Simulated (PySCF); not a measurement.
# C₂H₁₀N₂OSi₂: what the fields show

```xyz
17

C    -2.7796    0.7472   -0.2084
Si   -1.9427   -0.9522   -0.1605
N    -0.2604   -0.8223   -0.6700
C     0.5682   -0.1556    0.1583
O     0.1002    0.3172    1.1856
Si    2.4097    0.0548   -0.2946
N     3.1042    0.5534    1.1845
H    -2.6447    1.2267   -1.1751
H    -2.3645    1.4050    0.5486
H    -3.8465    0.6592   -0.0271
H    -2.4871   -1.8370   -1.2011
H    -1.9928   -1.5924    1.1496
H     0.1235   -1.2328   -1.5048
H     2.9851   -1.2309   -0.7032
H     2.4981    0.9952   -1.4249
H     2.4900    0.9420    1.8835
H     4.0321    0.9345    1.2498
```

Geometry: GFN2-xTB.

Computed with PBE0/pcSseg-1, SCF density, gas phase, non-relativistic in PySCF 2.14.0.

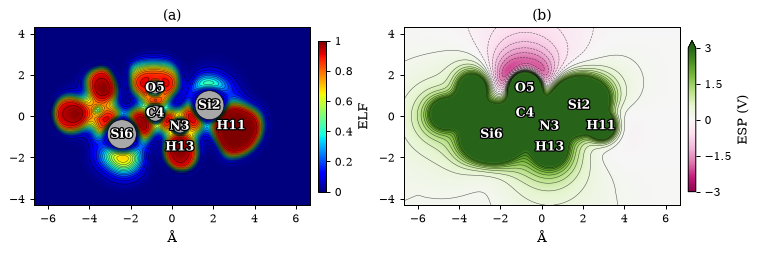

Figure 1. (a) electron localisation function; (b) electrostatic potential on the plane of atoms N3, C4 and O5. Grey discs cover the atomic cores in the ELF map.

Q: What does the map show?

A: The plane passes through Si, N, C, O and H nuclei. C–O (1.22 Å): the ELF peaks at about 0.85 between the atoms (a short, multiple covalent bond). C–N (1.35 Å): the ELF peaks at about 0.90 between the atoms (a covalent bond). C–Si (1.91 Å): the ELF peaks at about 1 between the atoms; a shared electron pair. N–H (1.01 Å): the ELF climbs to about 1 towards the hydrogen, as it does in any bond to H (a covalent bond by its length). Si–N (1.76 Å): the ELF peaks at about 0.95 between the atoms (a shared but strongly polarised pair). The ELF also peaks beside O5, away from the bonds: lone-pair regions. In this plane, outside the dense part of the molecule, the potential is most negative (−2.1 V) near O5.

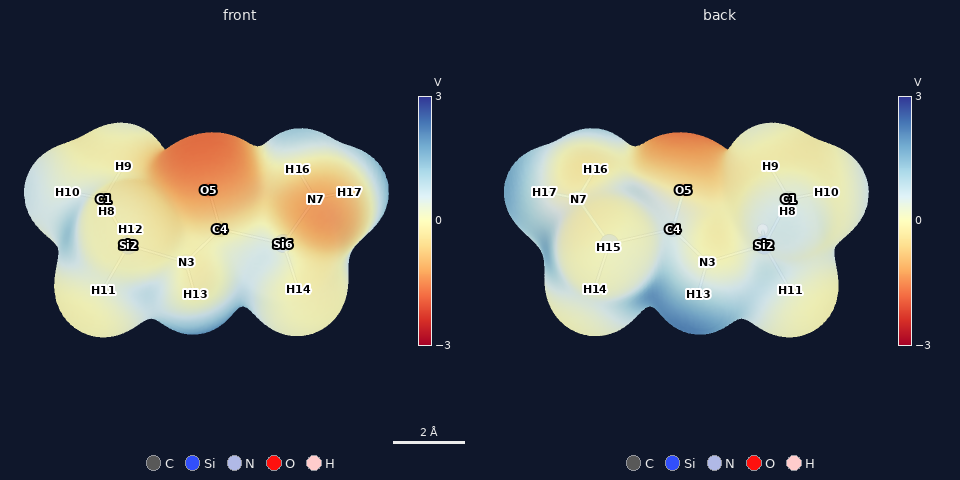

Figure 2. The molecular electrostatic potential painted on the density surface at 0.002 e/bohr³, seen from the front and from behind; the colour scale runs from red (negative) to blue (positive).

Q: Where is the surface potential most negative and most positive?

A: The most negative region (about −1.7 V, or −39 kcal/mol for a unit charge) lies over O5, the most positive (about +2.1 V, or +48 kcal/mol for a unit charge) over H13. O5 is a likely acceptor of a hydrogen bond.

Q: What dipole moment does the calculation give?

A: Its dipole moment is 2.12 D.

Run time: the PBE0/pcSseg-1 NMR shielding run behind this (17 atoms in its input) needed 59 s of wall time on one thread of Arm Neoverse N1, with a peak memory of 0.96 GiB. The host was shared with other jobs.
